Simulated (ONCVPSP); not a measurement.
## Cd: pseudopotential generation

- system: cadmium (Cd, Z = 48), core [Ar] 3d10 4s2, reference valence 4p6 4d9 (an ion of charge +3), valence charge 18.
- method: ONCV potential, PBE, scalar-relativistic, made with ONCVPSP 4.0.1

Input:
```
# ATOM AND REFERENCE CONFIGURATION
# atsym  z   nc   nv     iexc    psfile
  Cd 48.00    7    2        4      upf
#
#   n    l    f
    1    0    2.00
    2    0    2.00
    2    1    6.00
    3    0    2.00
    3    1    6.00
    3    2   10.00
    4    0    2.00
    4    1    6.00
    4    2    9.00
#
# PSEUDOPOTENTIAL AND OPTIMIZATION
# lmax
    3
#
#   l,   rc,      ep,       ncon, nbas, qcut
    0    1.25    0.45    3    7    4.50
    1    1.60    0.00    3    7    8.50
    2    1.00    0.00    4    9   10.40
    3    1.60    0.30    4    6    6.40
#
# LOCAL POTENTIAL
# lloc, lpopt,  rc(5),   dvloc0
    4    5    0.65    4.00
#
# VANDERBILT-KLEINMAN-BYLANDER PROJECTORs
# l, nproj, debl
    0    2    1.00
    1    2    3.10
    2    3    3.90
    3    3    1.30
#
# MODEL CORE CHARGE
# icmod, fcfact, rcfact
    0    0.00    0.00
#
# LOG DERIVATIVE ANALYSIS
# epsh1, epsh2, depsh
   -5.00    5.00    0.04
#
# OUTPUT GRID
# rlmax, drl
    6.00    0.01
#
# TEST CONFIGURATIONS
# ncnf
    4
# nvcnf
#   n    l    f
    3
    4    1    6.00
    4    2   10.00
    5    0    2.00
#
    3
    4    1    6.00
    4    2   10.00
    5    0    1.00
#
    2
    4    1    6.00
    4    2   10.00
#
    3
    4    1    6.00
    4    2   10.00
    5    1    2.00
#
```

Hardware: 1 CPU thread, shared host.

Command:
```bash
oncvpsp.x < Cd.dat > Cd.out
```

Output (extracts):
```
ONCVPSP  (Optimized Norm-Conservinng Vanderbilt PSeudopotential)
scalar-relativistic version 4.0.1

#   n    l    f        energy (Ha)
    1    0    2.00    -9.7613629E+02
    2    0    2.00    -1.4604998E+02
    2    1    6.00    -1.3118339E+02
    3    0    2.00    -2.8298002E+01
    3    1    6.00    -2.3421391E+01
    3    2   10.00    -1.5791423E+01
    4    0    2.00    -5.1977905E+00
    4    1    6.00    -3.7583497E+00
    4    2    9.00    -1.6839564E+00

Reference configufation results
  iterations    22
  all-electron total energy (Ha)   -5.59228686D+03

Begin loop to  construct optimized pseudo wave functions
and semi-local pseudopoentials for all angular momenta

   Wellstate for l =  0  n =  7
     eigenvalue =   0.4500
     asymptotic potential =   0.9500
     half-point radius =  4.2771

   Wellstate for l =  0  n =  7
     eigenvalue =   1.4500
     asymptotic potential =   1.9500
     half-point radius =  2.9811

Calculating optimized projector #   1

 for l=   0

    Fraction of norm inside rc  0.018839
    Optimizing pswf for qcut=   4.50 a_B^-1,  ecut=  10.12 Ha
    Residual kinetic energy error=  1.55D-03 Ha
 ERROR pspot:  first pseudo wave function has node,          program will stop
 ERROR pspot: try changing psp parameters for this l
```

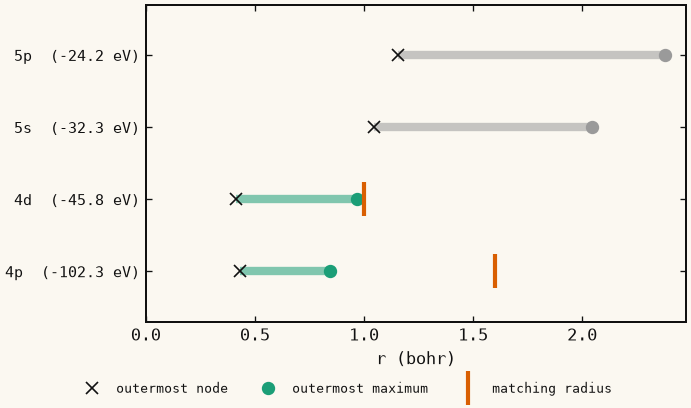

Outer shells of the all-electron reference atom: each bar runs from the outermost node (or the nucleus) to the outermost maximum of u(r); the tick is the radius chosen for the pseudo-wave. Shells without a tick have no pseudo-wave of their own. Levels, nodes and maxima are from ld1.x, scalar-relativistic.

- Radii against the shells: 4p: 1.60 bohr, outside the maximum; 4d: 1.00 bohr, outside the maximum.

What the run reported:

- outcome: ended with an error

Diagnosis:

The generator stopped with the message “ERROR pspot: first pseudo wave function has node, program will stop”. In words: the optimised pseudo-wave of the first projector has a node, so the radial equation cannot be inverted for a potential. It was at work on the s channel when it stopped.

Time and hardware: the ONCVPSP run behind this lasted 0.42 s of wall time on one thread (processor not recorded).
